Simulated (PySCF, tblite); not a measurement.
# C₃H₉P: metal-cation adducts, part 3 of 4

tblite 0.8.0 and PySCF 2.14.0. Atoms count from 0. Earlier steps stand in the parts before.

## Step 15: Single point (Li+): wB97X-D3(BJ)/def2-TZVP

Geometry: atom.

What the job is given:

```
{"job": {"kind": "sp", "xc": "wB97X", "basis": "def2-TZVP", "d3": "d3bj", "grid": 2}, "charge": 1, "multiplicity": 1}
Li     0.000000     0.000000     0.000000
```

The log of the run:

```text
coarse grid: 1080 points
cycle   1  E = -7.2874972946  dE =  1.540e-01  |g| = 2.056e-02  |ddm| = 6.528e-01
cycle   2  E = -7.2875264556  dE = -2.916e-05  |g| = 2.064e-03  |ddm| = 5.716e-03
cycle   3  E = -7.2875267093  dE = -2.538e-07  |g| = 5.540e-05  |ddm| = 5.954e-04
final grid: 10848 points
cycle   4  E = -7.2878803932  dE = -2.973e-07  |g| = 2.101e-04  |ddm| = 1.080e-03
cycle   5  E = -7.2878803950  dE = -1.788e-09  |g| = 1.228e-05  |ddm| = 3.298e-05
converged SCF energy = -7.2878803950
```

Run time: 0.06 s. Hardware: 1 thread of Arm Neoverse V1, shared host.

## Step 16: Optimising the geometry with GFN2-xTB

This step treats C₃H₉MgP (+2), `CP(C)C.[Mg+2]`.

What the job is given:

```
{"job": {"kind": "relax", "xc": "GFN2-xTB", "basis": "xTB"}, "charge": 2, "multiplicity": 1}
C     -0.382500     1.547900     0.361900
P     -0.182900    -0.169700     0.953900
C      1.547100    -0.510900     0.330000
C     -1.161100    -1.063100    -0.325100
H     -0.164700     1.657000    -0.693200
H      0.236200     2.232300     0.934500
H     -1.440500     1.873100     0.521500
H      1.637800    -0.255300    -0.740400
H      1.794200    -1.569900     0.477600
H      2.249400     0.095200     0.896400
H     -0.891300    -0.790900    -1.339200
H     -1.014800    -2.168600    -0.190300
H     -2.241000    -0.873200    -0.135700
Mg    -0.560200    -0.831300     3.458100
```

The log of the run:

```text
step      E/eV     max force
  0    -355.27105    3.080
  1    -355.48789    1.928
  2    -355.60794    0.692
  3    -355.65474    0.710
  4    -355.68784    0.697
  5    -355.71957    0.648
  6    -355.76375    0.507
  7    -355.79851    0.450
  8    -355.82315    0.363
  9    -355.84430    0.470
 10    -355.85864    0.358
 11    -355.86778    0.228
 12    -355.87658    0.205
 13    -355.88729    0.315
 14    -355.90283    0.362
 15    -355.91449    0.292
 16    -355.92029    0.160
 17    -355.92401    0.185
 18    -355.92669    0.172
 19    -355.92940    0.143
 20    -355.93088    0.071
 21    -355.93135    0.033
 22    -355.93149    0.032
 23    -355.93163    0.029
 24    -355.93183    0.033
 25    -355.93199    0.024
 26    -355.93206    0.018
 27    -355.93208    0.018
 28    -355.93210    0.017
 29    -355.93214    0.017
 30    -355.93220    0.025
 31    -355.93229    0.028
 32    -355.93238    0.024
 33    -355.93247    0.025
 34    -355.93254    0.026
 35    -355.93260    0.019
 36    -355.93263    0.011
 37    -355.93263    0.004
```

Hardware: 1 thread of Arm Neoverse V1, shared host.

The steps of the relaxation: (not every step is listed)

```csv
step,energy from step 0 (eV),largest force (eV/Å)
0,0.0000,3.0799
1,-0.2168,1.9281
2,-0.3369,0.6923
3,-0.3837,0.7098
4,-0.4168,0.6973
5,-0.4485,0.6477
6,-0.4927,0.5066
7,-0.5275,0.4505
8,-0.5521,0.3634
10,-0.5876,0.3581
12,-0.6055,0.2052
14,-0.6318,0.3618
16,-0.6492,0.1597
18,-0.6556,0.1718
20,-0.6598,0.0713
22,-0.6604,0.0323
24,-0.6608,0.0326
26,-0.6610,0.0175
28,-0.6610,0.0173
30,-0.6612,0.0246
32,-0.6613,0.0244
33,-0.6614,0.0252
34,-0.6615,0.0262
35,-0.6615,0.0191
36,-0.6616,0.0112
37,-0.6616,0.0041
```

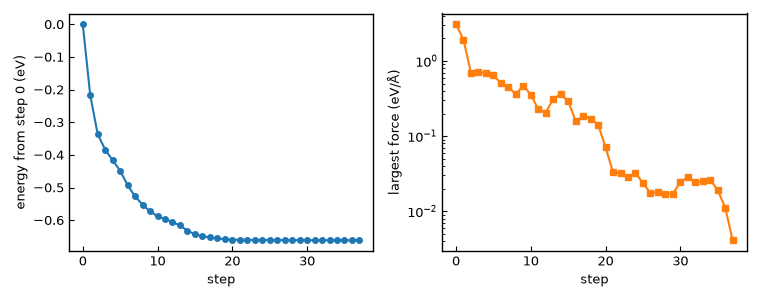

Energy and force, step by step.

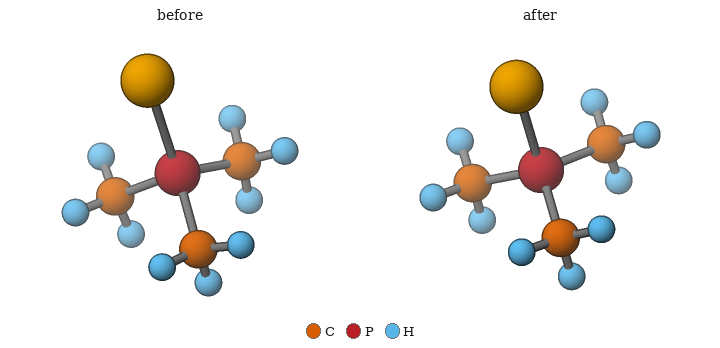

Before and after, at one scale.

Distances of close pairs at the start and the end, largest changes first:

| bond | before (Å) | after (Å) | change (Å) |
| --- | --- | --- | --- |
| P1–Mg13 | 2.617 | 2.448 | -0.169 |
| P1–C2 | 1.870 | 1.814 | -0.056 |
| P1–C3 | 1.841 | 1.814 | -0.027 |
| C3–H11 | 1.123 | 1.099 | -0.025 |
| C0–H6 | 1.118 | 1.099 | -0.020 |
| C3–H12 | 1.113 | 1.099 | -0.014 |
| C0–H4 | 1.083 | 1.097 | +0.014 |
| C0–P1 | 1.828 | 1.814 | -0.013 |

The next job starts from the end point, and lists it.

## Step 17: Vibrational analysis with GFN2-xTB

What the job is given:

```
{"job": {"kind": "ir", "xc": "GFN2-xTB", "basis": "xTB"}, "charge": 2, "multiplicity": 1}
C     -0.427823     1.634054     0.427723
P     -0.106349    -0.134308     0.675074
C      1.631089    -0.548314     0.355237
C     -1.233628    -1.160480    -0.308968
H     -0.231840     1.894370    -0.619250
H      0.228581     2.248345     1.059290
H     -1.475467     1.880409     0.648343
H      1.863866    -0.342976    -0.696502
H      1.826396    -1.612859     0.544582
H      2.302784     0.059109     0.977523
H     -1.067369    -0.960861    -1.374289
H     -1.053536    -2.229687    -0.131322
H     -2.282425    -0.926516    -0.079525
Mg    -0.548754    -0.627864     3.032050
```

The log of the run:

```text
mode    cm-1     km/mol
  1     114.2      4.19
  2     114.2      4.20
  3     147.8      0.01
  4     178.1      0.30
  5     179.5      0.34
  6     216.2      7.63
  7     216.6      0.24
  8     217.0      0.05
  9     323.9      0.76
 10     647.0      4.16
 11     759.3     11.25
 12     759.3     11.27
 13     791.4      0.00
 14     817.5      3.71
 15     817.7      3.70
 16     909.7    146.02
 17     914.7     73.72
 18     914.9     73.39
 19    1291.8     30.40
 20    1300.8    123.60
 21    1300.9    123.31
 22    1331.6      0.02
 23    1341.4     12.65
 24    1341.4     13.55
 25    1350.5     46.23
 26    1350.7     45.85
 27    1358.1     64.74
 28    2901.7     53.07
 29    2902.0     42.67
 30    2905.9      1.73
 31    2906.4      3.56
 32    2908.6     55.26
 33    2909.3     46.81
 34    2934.9     21.33
 35    2935.4     21.53
 36    2938.5     86.47
ZPE 282.612  H(298)-E 308.381  G(298)-E 199.019 kJ/mol  S 366.80 J/(mol K)
```

The strongest bands and the atoms that carry them (share of the mass-weighted mode):

| cm⁻¹ | km/mol | atoms |
| --- | --- | --- |
| 910 | 146.0 | H4 14 %, H7 14 %, H10 14 %, P1 10 % |
| 915 | 73.7 | H5 19 %, H6 18 %, P1 14 %, H9 11 % |
| 915 | 73.4 | H11 19 %, H12 18 %, P1 14 %, C3 11 % |
| 1301 | 123.6 | H10 19 %, H12 15 %, H7 14 %, H11 13 % |
| 1301 | 123.3 | H4 22 %, H6 17 %, H5 16 %, C0 11 % |
| 1358 | 64.7 | H6 15 %, H5 15 %, H8 15 %, H12 15 % |
| 2909 | 55.3 | H11 30 %, H8 27 %, H9 15 %, H5 14 % |
| 2938 | 86.5 | H4 39 %, H10 31 %, H7 23 % |

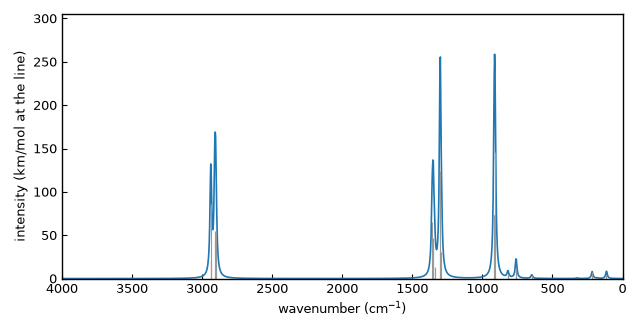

The infrared spectrum from these modes, unscaled. Lines are broadened to a width of 14 cm⁻¹ (Lorentzian).

## Step 18: Geometry optimisation at PBE0-D3(BJ)/def2-SVP

This step treats C₃H₉MgP (+2), `CP(C)C.[Mg+2]`.

The job, as its differences from that of step 17:

```diff
@@ -1,2 +1,2 @@
-{"job": {"kind": "ir", "xc": "GFN2-xTB", "basis": "xTB"}, "charge": 2, "multiplicity": 1}
+{"job": {"xc": "PBE0", "basis": "def2-SVP", "d3": "d3bj", "grid": 1, "kind": "geom"}, "charge": 2, "multiplicity": 1}
 C     -0.427823     1.634054     0.427723
```

The log of the run:

```text
step   0  E = -659.90287404  max force = 0.014424
step   1  E = -659.90516920  max force = 0.004718
step   2  E = -659.90541667  max force = 0.000891
step   3  E = -659.90542537  max force = 0.000204
optimisation converged
```

Wall time 45 s (1 thread of Arm Neoverse V1, shared host).

Step by step:

```
step  energy from step 0 (eV)  largest force component (eV/Å)
   0                   0.0000                          0.7417
   1                  -0.0625                          0.2426
   2                  -0.0692                          0.0458
   3                  -0.0694                          0.0105
```

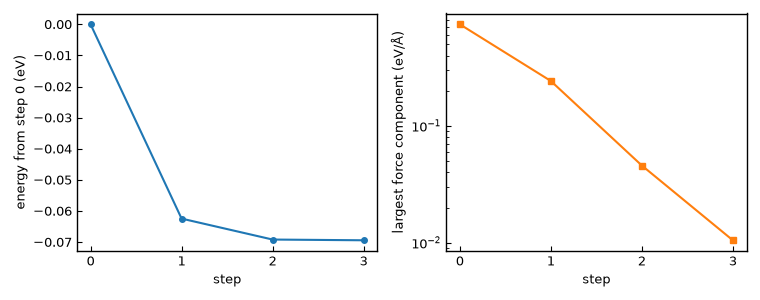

Energy and largest force along the relaxation.

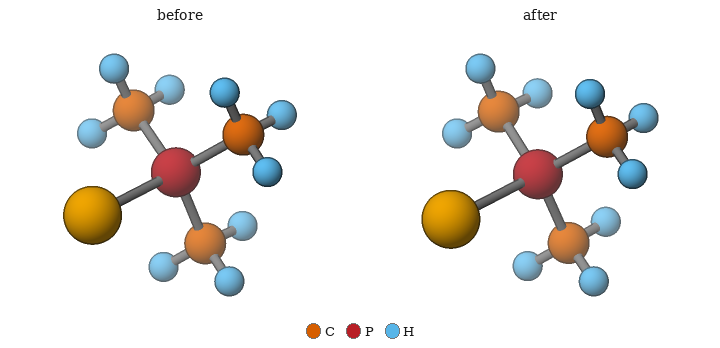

The geometry before (left) and after (right).

Distances of close pairs at the start and the end, largest changes first:

| bond | before (Å) | after (Å) | change (Å) |
| --- | --- | --- | --- |
| P1–Mg13 | 2.448 | 2.561 | +0.112 |
| C0–H4 | 1.097 | 1.105 | +0.008 |
| C3–H10 | 1.097 | 1.105 | +0.008 |
| C2–H7 | 1.097 | 1.105 | +0.008 |
| P1–C3 | 1.814 | 1.808 | -0.006 |
| P1–C2 | 1.814 | 1.808 | -0.006 |
| C0–P1 | 1.814 | 1.808 | -0.006 |
| C0–H6 | 1.099 | 1.100 | +0.002 |

The final coordinates are the input of the step that follows.

```
                         at the end point                value
  point group (found at 0.08 Å tolerance)                  C3v
rotational constants (GHz, main isotopes)  3.399, 2.083, 2.083
```

## Step 19: Single point (C3H9MgP (+2)): wB97X-D3(BJ)/def2-TZVP

Geometry: PBE0-D3(BJ)/def2-SVP.

What the job is given:

```
{"job": {"kind": "sp", "xc": "wB97X", "basis": "def2-TZVP", "d3": "d3bj", "grid": 2}, "charge": 2, "multiplicity": 1}
C     -0.406928     1.614311     0.425213
P     -0.116404    -0.144692     0.727987
C      1.602138    -0.553578     0.341697
C     -1.223721    -1.131103    -0.306530
H     -0.198665     1.802376    -0.643267
H      0.268890     2.239601     1.027601
H     -1.453559     1.885480     0.629351
H      1.763353    -0.318580    -0.725615
H      1.801590    -1.624395     0.496992
H      2.299443     0.050591     0.941096
H     -0.999189    -0.881128    -1.358896
H     -1.052046    -2.207907    -0.159604
H     -2.277984    -0.886952    -0.107624
Mg    -0.577547    -0.663757     3.192928
```

The log of the run:

```text
coarse grid: 12088 points
cycle   1  E = -660.6388730057  dE =  1.148e+00  |g| = 4.606e-01  |ddm| = 2.639e+00
cycle   2  E = -660.6952530736  dE = -5.638e-02  |g| = 3.511e-01  |ddm| = 8.086e-01
cycle   3  E = -660.7252934709  dE = -3.004e-02  |g| = 4.170e-02  |ddm| = 3.158e-01
cycle   4  E = -660.7261482837  dE = -8.548e-04  |g| = 1.376e-02  |ddm| = 8.809e-02
cycle   5  E = -660.7262381930  dE = -8.991e-05  |g| = 3.487e-03  |ddm| = 2.002e-02
cycle   6  E = -660.7262528094  dE = -1.462e-05  |g| = 1.371e-03  |ddm| = 9.512e-03
cycle   7  E = -660.7262542623  dE = -1.453e-06  |g| = 4.660e-04  |ddm| = 3.306e-03
final grid: 105432 points
cycle   8  E = -660.7213840771  dE = -3.747e-05  |g| = 3.210e-03  |ddm| = 2.976e-02
cycle   9  E = -660.7213855283  dE = -1.451e-06  |g| = 2.144e-03  |ddm| = 3.542e-03
cycle  10  E = -660.7213865042  dE = -9.759e-07  |g| = 1.700e-04  |ddm| = 1.426e-03
cycle  11  E = -660.7213865189  dE = -1.466e-08  |g| = 5.517e-05  |ddm| = 3.348e-04
cycle  12  E = -660.7213865204  dE = -1.482e-09  |g| = 1.716e-05  |ddm| = 9.722e-05
converged SCF energy = -660.7213865204
```

Run time: 20 s. Hardware: 1 thread of Arm Neoverse V1, shared host; peak memory 0.96 GiB.

## Step 20: Single point (Mg (+2)): wB97X-D3(BJ)/def2-TZVP

Geometry: atom.

What the job is given:

```
{"job": {"kind": "sp", "xc": "wB97X", "basis": "def2-TZVP", "d3": "d3bj", "grid": 2}, "charge": 2, "multiplicity": 1}
Mg     0.000000     0.000000     0.000000
```

The log of the run:

```text
coarse grid: 1624 points
cycle   1  E = -199.2363843645  dE =  8.326e-01  |g| = 1.561e-01  |ddm| = 1.629e+00
cycle   2  E = -199.2387142845  dE = -2.330e-03  |g| = 7.574e-02  |ddm| = 7.960e-02
cycle   3  E = -199.2391813078  dE = -4.670e-04  |g| = 2.722e-03  |ddm| = 2.882e-02
cycle   4  E = -199.2391822509  dE = -9.432e-07  |g| = 5.030e-05  |ddm| = 1.901e-03
final grid: 11536 points
cycle   5  E = -199.2441634823  dE = -6.083e-07  |g| = 8.548e-04  |ddm| = 1.356e-03
cycle   6  E = -199.2441635358  dE = -5.350e-08  |g| = 3.955e-04  |ddm| = 4.889e-04
cycle   7  E = -199.2441635488  dE = -1.302e-08  |g| = 5.460e-06  |ddm| = 1.468e-04
cycle   8  E = -199.2441635488  dE = -2.558e-12  |g| = 6.353e-08  |ddm| = 2.121e-06
converged SCF energy = -199.2441635488
```

Run time: 0.12 s. Hardware: 1 thread of Arm Neoverse V1, shared host.

## Step 21: Metal-cation adducts: wB97X-D3(BJ)/def2-TZVP

This step combines the energies above: geometries from PBE0-D3(BJ)/def2-SVP, zero-point and thermal terms from GFN2-xTB.

What the job is given:

```
{"job": {"kind": "mc", "partners": ["Cs+", "Li+", "Mg2+"], "geom": {"xc": "PBE0", "basis": "def2-SVP", "d3": "d3bj", "grid": 1}, "level": {"xc": "wB97X", "basis": "def2-TZVP", "d3": "d3bj"}}, "charge": 0, "multiplicity": 1}
C     -0.398746     1.554006     0.367167
P     -0.172143    -0.178340     0.976888
C      1.529649    -0.503326     0.326802
C     -1.158630    -1.077769    -0.304491
H     -0.161512     1.660801    -0.704523
H      0.247167     2.234033     0.943270
H     -1.440932     1.867287     0.532499
H      1.626348    -0.264337    -0.745444
H      1.785211    -1.563090     0.478783
H      2.258772     0.097893     0.891137
H     -0.884412    -0.786905    -1.332289
H     -1.006391    -2.161895    -0.190203
H     -2.229847    -0.875565    -0.152260
```

Output (the driver's rows laid out field by field):

```text
metal-cation adducts, wB97X-D3(BJ)/def2-TZVP // PBE0-D3(BJ)/def2-SVP

row 1
  formula                 C3H9CsP
  charge                  1
  multiplicity            1
  smiles                  CP(C)C.[Cs+]
  kept                    yes
  pieces                  1
  point_group             C3v
  partner                 Cs+
  start_atom              1
  bound_to                1 P 3.639
  nearest                 1 P 3.639
  parent_bonds_kept       yes
  electronic              73.91
  enthalpy                74.71
  free_energy             45.54

row 2
  formula                 C3H9LiP
  charge                  1
  multiplicity            1
  smiles                  CP(C)C.[Li+]
  kept                    yes
  pieces                  1
  point_group             C3v
  partner                 Li+
  start_atom              1
  bound_to                1 P 2.446
  nearest                 1 P 2.446
  parent_bonds_kept       yes
  electronic              186.3
  enthalpy                186.7
  free_energy             157.71
  partner_charge          0.828

row 3
  formula                 C3H9MgP
  charge                  2
  multiplicity            1
  smiles                  CP(C)C.[Mg+2]
  kept                    yes
  pieces                  1
  point_group             C3v
  partner                 Mg2+
  start_atom              1
  bound_to                1 P 2.561
  nearest                 1 P 2.561
  parent_bonds_kept       yes
  electronic              591.84
  enthalpy                600.1
  free_energy             570.62
  partner_charge          1.414
```

Wall time 4.1 min (1 thread of Arm Neoverse V1, shared host).

Energy given off on binding (kJ/mol, gas phase, 298 K for the thermal columns):

```csv
partner,nearest atom,electronic,enthalpy,free energy
Cs+,"P1, 3.64 Å",73.9,74.7,45.5
Li+,"P1, 2.45 Å",186.3,186.7,157.7
Mg2+,"P1, 2.56 Å",591.8,600.1,570.6
```

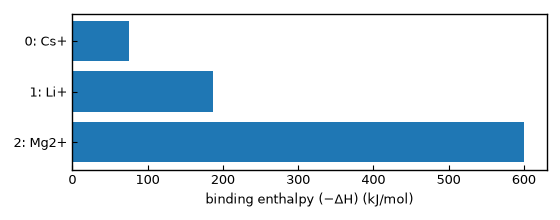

Energy given off on binding, as enthalpies.

## Step 22: Single point (C3H9P): wB97X-D3(BJ)/def2-SV(P)

Geometry: PBE0-D3(BJ)/def2-SVP.

The job, as its differences from that of step 21:

```diff
@@ -1,2 +1,2 @@
-{"job": {"kind": "mc", "partners": ["Cs+", "Li+", "Mg2+"], "geom": {"xc": "PBE0", "basis": "def2-SVP", "d3": "d3bj", "grid": 1}, "level": {"xc": "wB97X", "basis": "def2-TZVP", "d3": "d3bj"}}, "charge": 0, "multiplicity": 1}
+{"job": {"kind": "sp", "xc": "wB97X", "basis": "def2-SV(P)", "d3": "d3bj", "grid": 2, "scf": {"guess": "huckel"}}, "charge": 0, "multiplicity": 1}
 C     -0.398746     1.554006     0.367167
```

The log of the run:

```text
final grid: 93904 points
cycle   1  E = -460.1227611976  dE = -1.231e+00  |g| = 1.862e+00  |ddm| = 3.788e+00
cycle   2  E = -460.5111180196  dE = -3.884e-01  |g| = 1.294e+00  |ddm| = 3.166e+00
cycle   3  E = -460.9772616124  dE = -4.661e-01  |g| = 5.480e-02  |ddm| = 1.374e+00
cycle   4  E = -460.9782860452  dE = -1.024e-03  |g| = 1.358e-02  |ddm| = 1.326e-01
cycle   5  E = -460.9783604253  dE = -7.438e-05  |g| = 2.881e-03  |ddm| = 4.053e-02
cycle   6  E = -460.9783642632  dE = -3.838e-06  |g| = 6.407e-04  |ddm| = 1.042e-02
cycle   7  E = -460.9783644365  dE = -1.733e-07  |g| = 1.697e-04  |ddm| = 2.284e-03
cycle   8  E = -460.9783644525  dE = -1.601e-08  |g| = 2.720e-05  |ddm| = 6.146e-04
cycle   9  E = -460.9783644532  dE = -6.788e-10  |g| = 4.637e-06  |ddm| = 1.462e-04
converged SCF energy = -460.9783644532
```

Run time: 2.8 s. Hardware: 1 thread of Arm Neoverse V1, shared host.

## Step 23: Single point (C3H9CsP+): wB97X-D3(BJ)/def2-SV(P)

Geometry: PBE0-D3(BJ)/def2-SVP.

What the job is given:

```
{"job": {"kind": "sp", "xc": "wB97X", "basis": "def2-SV(P)", "d3": "d3bj", "grid": 2, "scf": {"guess": "huckel"}}, "charge": 1, "multiplicity": 1}
C     -0.399161     1.551991     0.402758
P     -0.151747    -0.194011     0.928133
C      1.551467    -0.522322     0.313938
C     -1.167997    -1.096746    -0.311956
H     -0.178988     1.684468    -0.668390
H      0.259341     2.217098     0.981377
H     -1.440143     1.857051     0.587443
H      1.650124    -0.264560    -0.752482
H      1.800856    -1.586303     0.442462
H      2.279799     0.070883     0.887040
H     -0.902824    -0.801976    -1.339669
H     -1.014932    -2.181385    -0.207360
H     -2.235724    -0.885333    -0.150613
Cs    -0.792843    -0.955964     4.428137
```

The log of the run:

```text
final grid: 109312 points
cycle   1  E = -480.1626034908  dE = -1.308e+00  |g| = 1.867e+00  |ddm| = 3.838e+00
cycle   2  E = -480.5663000643  dE = -4.037e-01  |g| = 1.284e+00  |ddm| = 3.067e+00
cycle   3  E = -481.0265725176  dE = -4.603e-01  |g| = 5.699e-02  |ddm| = 1.298e+00
cycle   4  E = -481.0277472528  dE = -1.175e-03  |g| = 1.457e-02  |ddm| = 1.381e-01
cycle   5  E = -481.0278398262  dE = -9.257e-05  |g| = 3.057e-03  |ddm| = 3.375e-02
cycle   6  E = -481.0278449973  dE = -5.171e-06  |g| = 6.644e-04  |ddm| = 1.099e-02
cycle   7  E = -481.0278452059  dE = -2.086e-07  |g| = 2.145e-04  |ddm| = 1.885e-03
cycle   8  E = -481.0278452295  dE = -2.356e-08  |g| = 2.845e-05  |ddm| = 6.791e-04
cycle   9  E = -481.0278452304  dE = -9.067e-10  |g| = 5.070e-06  |ddm| = 1.461e-04
converged SCF energy = -481.0278452304
```

Wall time 5 s (1 thread of Arm Neoverse V1, shared host).

(Continued in part 4 of 4.)
